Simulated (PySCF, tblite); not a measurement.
# CH₂BrF: bond homolysis, part 2 of 3

tblite 0.8.0 and PySCF 2.14.0. Atoms count from 0.

### Step 9. Vibrational analysis with GFN2-xTB

The job: settings as JSON, then the geometry in Å.

```
{"job": {"kind": "ir", "xc": "GFN2-xTB", "basis": "xTB"}, "charge": 0, "multiplicity": 2}
F     -0.034674     1.247084    -0.582785
C      0.126154     0.070460     0.020303
Br    -1.323452    -0.525893     1.003985
H      1.115229    -0.083574     0.423891
```

The program printed:

```text
mode    cm-1     km/mol
  1     309.0     10.85
  2     567.7     16.98
  3     713.0      3.29
  4    1142.9    108.60
  5    1190.5    162.95
  6    3056.6      6.97
ZPE 41.748  H(298)-E 53.590  G(298)-E -30.232 kJ/mol  S 281.14 J/(mol K)
```

Which atoms move in the most intense modes:

```csv
cm⁻¹,km/mol,atoms
309,10.8,"F0 64 %, Br2 20 %, C1 16 %"
568,17.0,"H3 49 %, C1 45 %"
713,3.3,"C1 58 %, H3 30 %"
1143,108.6,"C1 35 %, F0 35 %, H3 30 %"
1190,162.9,"H3 62 %, C1 32 %"
3057,7.0,H3 93 %
```

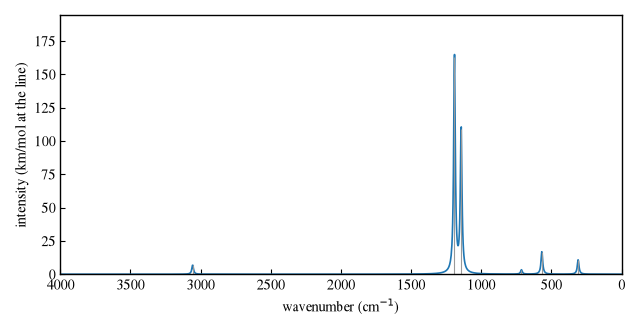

The infrared spectrum from these modes, unscaled. Lines are broadened to a width of 14 cm⁻¹ (Lorentzian).

### Step 10. Optimising the geometry at PBE0-D3(BJ)/def2-SVP

This step treats CHBrF radical, labelled `F[CH]Br` (the label fixes atoms and charge, not where charge and spin sit).

The job: settings as JSON, then the geometry in Å.

```
{"job": {"xc": "PBE0", "basis": "def2-SVP", "d3": "d3bj", "grid": 1, "kind": "geom"}, "charge": 0, "multiplicity": 2}
F     -0.034674     1.247084    -0.582785
C      0.126154     0.070460     0.020303
Br    -1.323452    -0.525893     1.003985
H      1.115229    -0.083574     0.423891
```

The program printed:

```text
step   0  E = -2711.77440638  max force = 0.013612
step   1  E = -2711.77193535  max force = 0.006763
step   2  E = -2711.77348892  max force = 0.009959
step   3  E = -2711.77474334  max force = 0.003275
step   4  E = -2711.77479040  max force = 0.003683
step   5  E = -2711.77480728  max force = 0.000221
step   6  E = -2711.77480742  max force = 0.000129
optimisation converged
```

It took 16 s on 1 thread of Arm Neoverse V1, shared host.

The steps of the relaxation: (the energy doesn't fall at every step)

```csv
step,energy from step 0 (eV),largest force component (eV/Å)
0,0.0000,0.7000
1,0.0672,0.3478
2,0.0250,0.5121
3,-0.0092,0.1684
4,-0.0104,0.1894
5,-0.0109,0.0114
6,-0.0109,0.0066
```

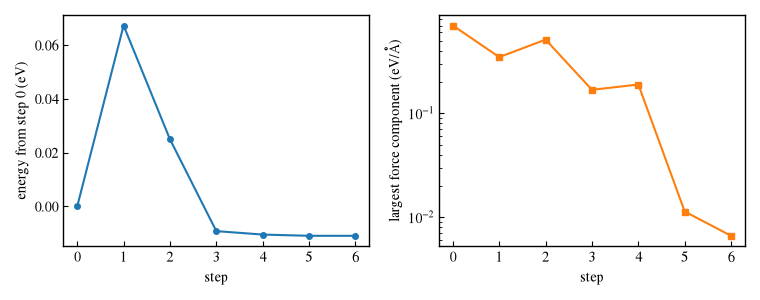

Energy and largest force along the relaxation.

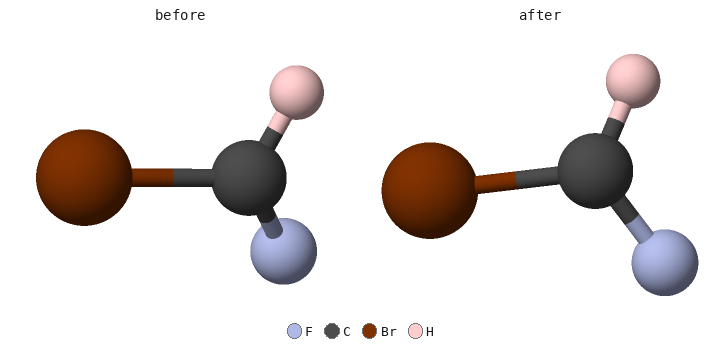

The geometry before (left) and after (right).

Close pairs (by a distance rule), those that changed most:

```csv
bond,before (Å),after (Å),change (Å)
C1–H3,1.079,1.096,+0.017
C1–Br2,1.851,1.866,+0.015
F0–C1,1.332,1.317,-0.015
```

The next job starts from the end point, and lists it.

```csv
at the end point,value
point group (found at 0.08 Å tolerance),C1
"rotational constants (GHz, main isotopes)","56.516, 3.903, 3.667"
dipole moment (D),1.10
⟨S²⟩,0.754
```

### Step 11. Harmonic vibrations (CHBrF radical): PBE0-D3(BJ)/def2-SVP

The job: settings as JSON, then the geometry in Å.

```
{"job": {"xc": "PBE0", "basis": "def2-SVP", "d3": "d3bj", "grid": 2, "kind": "hessian"}, "charge": 0, "multiplicity": 2}
F      0.134572     0.623849    -1.031285
C      0.127179    -0.031331     0.111480
Br    -1.446633     0.091997     1.105600
H      1.063887     0.019559     0.678811
```

The program printed:

```text
coarse grid: 20288 points
cycle   1  E = -2711.7340883804  dE = -7.703e-01  |g| = 3.209e-01  |ddm| = 1.550e+00
cycle   2  E = -2711.6863094862  dE =  4.778e-02  |g| = 4.909e-01  |ddm| = 5.364e-01
cycle   3  E = -2711.7742995560  dE = -8.799e-02  |g| = 3.212e-02  |ddm| = 3.293e-01
cycle   4  E = -2711.7747259249  dE = -4.264e-04  |g| = 9.335e-03  |ddm| = 2.854e-02
cycle   5  E = -2711.7747840980  dE = -5.817e-05  |g| = 5.630e-03  |ddm| = 2.009e-02
cycle   6  E = -2711.7748039274  dE = -1.983e-05  |g| = 2.014e-03  |ddm| = 7.629e-03
cycle   7  E = -2711.7748070499  dE = -3.122e-06  |g| = 5.703e-04  |ddm| = 3.624e-03
final grid: 41264 points
cycle   8  E = -2711.7748369791  dE = -2.548e-07  |g| = 4.592e-04  |ddm| = 1.249e-03
cycle   9  E = -2711.7748370047  dE = -2.555e-08  |g| = 5.125e-04  |ddm| = 8.760e-04
cycle  10  E = -2711.7748370835  dE = -7.878e-08  |g| = 8.815e-05  |ddm| = 4.194e-04
cycle  11  E = -2711.7748370894  dE = -5.974e-09  |g| = 4.986e-05  |ddm| = 1.487e-04
cycle  12  E = -2711.7748370920  dE = -2.555e-09  |g| = 1.150e-05  |ddm| = 1.470e-04
cycle  13  E = -2711.7748370921  dE = -6.912e-11  |g| = 3.181e-06  |ddm| = 1.409e-05
converged SCF energy = -2711.7748370921

mode    cm-1
  1     342.3
  2     651.0
  3     763.3
  4    1235.5
  5    1305.4
  6    3196.0
ZPE 44.821  H(298)-E 56.362  G(298)-E -26.978 kJ/mol  S 279.52 J/(mol K)
```

It took 37 s on 1 thread of Arm Neoverse V1, shared host; peak memory 0.81 GiB.

Zero-point energy 44.82 kJ/mol (xTB gave 41.75).

### Step 12. Single point (CHBrF radical): M06-2X/def2-TZVP

Geometry: PBE0-D3(BJ)/def2-SVP.

The job: settings as JSON, then the geometry in Å.

```
{"job": {"kind": "sp", "xc": "M06-2X", "basis": "def2-TZVP", "grid": 3}, "charge": 0, "multiplicity": 2}
F      0.134572     0.623849    -1.031285
C      0.127179    -0.031331     0.111480
Br    -1.446633     0.091997     1.105600
H      1.063887     0.019559     0.678811
```

The program printed:

```text
coarse grid: 20288 points
cycle   1  E = -2712.6186746831  dE = -7.231e-01  |g| = 3.581e-01  |ddm| = 1.297e+00
cycle   2  E = -2712.6043463078  dE =  1.433e-02  |g| = 4.344e-01  |ddm| = 4.428e-01
cycle   3  E = -2712.6715240766  dE = -6.718e-02  |g| = 4.498e-02  |ddm| = 2.138e-01
cycle   4  E = -2712.6723219379  dE = -7.979e-04  |g| = 1.539e-02  |ddm| = 3.492e-02
cycle   5  E = -2712.6725753801  dE = -2.534e-04  |g| = 6.183e-03  |ddm| = 2.633e-02
cycle   6  E = -2712.6726289388  dE = -5.356e-05  |g| = 3.880e-03  |ddm| = 1.176e-02
cycle   7  E = -2712.6726437868  dE = -1.485e-05  |g| = 1.113e-03  |ddm| = 6.272e-03
cycle   8  E = -2712.6726455888  dE = -1.802e-06  |g| = 3.003e-04  |ddm| = 2.508e-03
final grid: 58616 points
cycle   9  E = -2712.6730879065  dE = -4.451e-06  |g| = 7.962e-04  |ddm| = 5.279e-03
cycle  10  E = -2712.6730880477  dE = -1.412e-07  |g| = 7.429e-04  |ddm| = 9.536e-04
cycle  11  E = -2712.6730882110  dE = -1.633e-07  |g| = 1.363e-04  |ddm| = 3.867e-04
cycle  12  E = -2712.6730882272  dE = -1.623e-08  |g| = 4.787e-05  |ddm| = 2.124e-04
cycle  13  E = -2712.6730882293  dE = -2.070e-09  |g| = 2.628e-05  |ddm| = 6.143e-05
converged SCF energy = -2712.6730882293
```

Wall time 11 s (1 thread of Arm Neoverse V1, shared host); peak memory 0.5 GiB.

### Step 13. Bond homolysis: M06-2X/def2-TZVP

This step combines the energies above: geometries from PBE0-D3(BJ)/def2-SVP, zero-point and thermal terms from PBE0-D3(BJ)/def2-SVP.

The job: settings as JSON, then the geometry in Å.

```
{"job": {"kind": "bd", "cap": 8, "geom": {"xc": "PBE0", "basis": "def2-SVP", "d3": "d3bj", "grid": 1}, "hess": 1, "level": {"xc": "M06-2X", "basis": "def2-TZVP", "grid": 3}}, "charge": 0, "multiplicity": 1}
F     -0.019713     1.268969    -0.543910
C      0.143505     0.013064    -0.100025
Br    -1.320120    -0.519799     1.052774
H      0.150940    -0.691973    -0.942851
H      1.059117    -0.063703     0.502263
```

Output (the driver's rows laid out field by field):

```text
homolysis bond by bond, M06-2X/def2-TZVP // PBE0-D3(BJ)/def2-SVP

row 1
  atoms                   0 1
  elements                F C
  length                  1.342
  fragments               formula F, charge 0, multiplicity 2, smiles [F], kept yes, pieces 1; formula CH2Br, charge 0, multiplicity 2, smiles [CH2]Br, kept yes, pieces 1, point_group Cs, largest_spin C 0.993
  electronic              477.41
  zero_kelvin             455.41
  enthalpy                461.79
  free_energy             417.46

row 2
  atoms                   1 2
  elements                C Br
  length                  1.9378
  fragments               formula CH2F, charge 0, multiplicity 2, smiles [CH2]F, kept yes, pieces 1, point_group Cs, largest_spin C 0.981; formula Br, charge 0, multiplicity 2, smiles [Br], kept yes, pieces 1
  electronic              305.62
  zero_kelvin             290.37
  enthalpy                295.54
  free_energy             254.32

row 3
  atoms                   1 3
  elements                C H
  length                  1.0989
  fragments               formula CHBrF, charge 0, multiplicity 2, smiles F[CH]Br, kept yes, pieces 1, point_group C1, largest_spin C 0.882; formula H, charge 0, multiplicity 2, smiles [H], kept yes, pieces 1
  electronic              440.94
  zero_kelvin             405.26
  enthalpy                411.45
  free_energy             376.12
```

It took 2.6 min on 1 thread of Arm Neoverse V1, shared host.

Some single points behind these values are not shown above.

Dissociation energies (kJ/mol, gas phase, 298 K for the thermal columns):

```csv
bond,fragments,electronic,enthalpy,free energy
F0–C1,[F] + [CH2]Br,477.4,461.8,417.5
C1–Br2,[CH2]F + [Br],305.6,295.5,254.3
C1–H3,F[CH]Br + [H],440.9,411.4,376.1
```

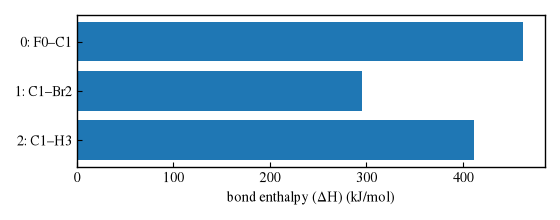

Dissociation energies, as enthalpies.

### Step 14. Single point (CH2BrF): TPSS-D3(BJ)/def2-TZVPP

Geometry: PBE0-D3(BJ)/def2-SVP.

The job: settings as JSON, then the geometry in Å.

```
{"job": {"kind": "sp", "xc": "TPSS", "basis": "def2-TZVPP", "d3": "d3bj", "grid": 3}, "charge": 0, "multiplicity": 1}
F     -0.019713     1.268969    -0.543910
C      0.143505     0.013064    -0.100025
Br    -1.320120    -0.519799     1.052774
H      0.150940    -0.691973    -0.942851
H      1.059117    -0.063703     0.502263
```

The program printed:

```text
coarse grid: 22760 points
cycle   1  E = -2713.2481121907  dE = -8.495e-01  |g| = 5.738e-01  |ddm| = 1.770e+00
cycle   2  E = -2713.1590572755  dE =  8.905e-02  |g| = 9.344e-01  |ddm| = 7.537e-01
cycle   3  E = -2713.2802747024  dE = -1.212e-01  |g| = 1.729e-01  |ddm| = 5.627e-01
cycle   4  E = -2713.2845134352  dE = -4.239e-03  |g| = 1.303e-02  |ddm| = 9.376e-02
cycle   5  E = -2713.2845110209  dE =  2.414e-06  |g| = 1.031e-02  |ddm| = 1.472e-02
cycle   6  E = -2713.2845371456  dE = -2.612e-05  |g| = 2.918e-03  |ddm| = 8.903e-03
cycle   7  E = -2713.2845390894  dE = -1.944e-06  |g| = 5.335e-04  |ddm| = 2.837e-03
final grid: 68424 points
cycle   8  E = -2713.2844849221  dE =  2.743e-08  |g| = 8.136e-04  |ddm| = 1.551e-03
cycle   9  E = -2713.2844846973  dE =  2.249e-07  |g| = 1.351e-03  |ddm| = 1.563e-03
cycle  10  E = -2713.2844850434  dE = -3.461e-07  |g| = 1.674e-04  |ddm| = 9.259e-04
cycle  11  E = -2713.2844850498  dE = -6.378e-09  |g| = 1.344e-05  |ddm| = 1.191e-04
converged SCF energy = -2713.2844850498
```

It took 10 s on 1 thread of Arm Neoverse V1, shared host.

### Step 15. Single point (F radical): TPSS-D3(BJ)/def2-TZVPP

Geometry: atom.

The job: settings as JSON, then the geometry in Å.

```
{"job": {"kind": "sp", "xc": "TPSS", "basis": "def2-TZVPP", "d3": "d3bj", "grid": 3}, "charge": 0, "multiplicity": 2}
F      0.000000     0.000000     0.000000
```

The program printed:

```text
coarse grid: 5304 points
cycle   1  E = -99.7690108824  dE = -3.518e-02  |g| = 1.288e-01  |ddm| = 4.772e-01
cycle   2  E = -99.7729833231  dE = -3.972e-03  |g| = 2.216e-02  |ddm| = 5.660e-02
cycle   3  E = -99.7729899108  dE = -6.588e-06  |g| = 2.239e-02  |ddm| = 1.808e-02
cycle   4  E = -99.7731249237  dE = -1.350e-04  |g| = 1.608e-03  |ddm| = 9.893e-03
cycle   5  E = -99.7731256803  dE = -7.566e-07  |g| = 9.738e-05  |ddm| = 7.170e-04
final grid: 14264 points
cycle   6  E = -99.7731311920  dE = -2.975e-09  |g| = 5.319e-05  |ddm| = 7.334e-05
converged SCF energy = -99.7731311920
```

Run time: 0.3 s. Hardware: 1 thread of Arm Neoverse V1, shared host.

### Step 16. Single point (CH₂Br radical): TPSS-D3(BJ)/def2-TZVPP

Geometry: PBE0-D3(BJ)/def2-SVP.

The job: settings as JSON, then the geometry in Å.

```
{"job": {"kind": "sp", "xc": "TPSS", "basis": "def2-TZVPP", "d3": "d3bj", "grid": 3}, "charge": 0, "multiplicity": 2}
C      0.176818    -0.274580    -0.001072
Br    -1.353819    -0.425914     1.010901
H      0.143055    -0.620795    -1.033636
H      1.086026     0.066685     0.492735
```

The program printed:

```text
coarse grid: 17456 points
cycle   1  E = -2613.3111377935  dE = -1.000e+00  |g| = 3.153e-01  |ddm| = 1.187e+00
cycle   2  E = -2613.2841801943  dE =  2.696e-02  |g| = 3.724e-01  |ddm| = 3.535e-01
cycle   3  E = -2613.3265802138  dE = -4.240e-02  |g| = 1.074e-01  |ddm| = 2.933e-01
cycle   4  E = -2613.3334497589  dE = -6.870e-03  |g| = 2.217e-02  |ddm| = 1.003e-01
cycle   5  E = -2613.3337457434  dE = -2.960e-04  |g| = 5.821e-03  |ddm| = 2.139e-02
cycle   6  E = -2613.3337628894  dE = -1.715e-05  |g| = 1.481e-03  |ddm| = 7.996e-03
cycle   7  E = -2613.3337647707  dE = -1.881e-06  |g| = 4.308e-04  |ddm| = 2.304e-03
final grid: 54160 points
cycle   8  E = -2613.3337130377  dE = -4.960e-08  |g| = 4.645e-04  |ddm| = 1.071e-03
cycle   9  E = -2613.3337127192  dE =  3.185e-07  |g| = 9.062e-04  |ddm| = 1.137e-03
cycle  10  E = -2613.3337131820  dE = -4.627e-07  |g| = 8.203e-05  |ddm| = 7.025e-04
cycle  11  E = -2613.3337131859  dE = -3.956e-09  |g| = 2.855e-05  |ddm| = 9.419e-05
converged SCF energy = -2613.3337131859
```

It took 8.3 s on 1 thread of Arm Neoverse V1, shared host.

### Step 17. Single point (CH₂F radical): TPSS-D3(BJ)/def2-TZVPP

Geometry: PBE0-D3(BJ)/def2-SVP.

The job: settings as JSON, then the geometry in Å.

```
{"job": {"kind": "sp", "xc": "TPSS", "basis": "def2-TZVPP", "d3": "d3bj", "grid": 3}, "charge": 0, "multiplicity": 2}
F      0.163041     1.289606    -0.675657
C      0.248580     0.058296    -0.193791
H     -0.006031    -0.740175    -0.895333
H      0.949156    -0.071528     0.634608
```

The program printed:

```text
coarse grid: 15424 points
cycle   1  E = -139.1276268920  dE =  7.423e-02  |g| = 2.732e-01  |ddm| = 1.017e+00
cycle   2  E = -139.0732323469  dE =  5.439e-02  |g| = 5.078e-01  |ddm| = 3.945e-01
cycle   3  E = -139.1490217403  dE = -7.579e-02  |g| = 5.528e-02  |ddm| = 2.682e-01
cycle   4  E = -139.1501316157  dE = -1.110e-03  |g| = 1.673e-02  |ddm| = 3.956e-02
cycle   5  E = -139.1502725557  dE = -1.409e-04  |g| = 5.172e-03  |ddm| = 1.611e-02
cycle   6  E = -139.1502855851  dE = -1.303e-05  |g| = 8.866e-04  |ddm| = 4.719e-03
cycle   7  E = -139.1502863078  dE = -7.228e-07  |g| = 1.924e-04  |ddm| = 1.339e-03
final grid: 48000 points
cycle   8  E = -139.1502997634  dE = -4.095e-08  |g| = 1.542e-04  |ddm| = 5.484e-04
cycle   9  E = -139.1502997501  dE =  1.328e-08  |g| = 2.735e-04  |ddm| = 2.134e-04
cycle  10  E = -139.1502997742  dE = -2.411e-08  |g| = 3.211e-05  |ddm| = 1.265e-04
cycle  11  E = -139.1502997746  dE = -4.338e-10  |g| = 1.676e-05  |ddm| = 3.935e-05
converged SCF energy = -139.1502997746
```

It took 5 s on 1 thread of Arm Neoverse V1, shared host.

[end of part 2 of 3]
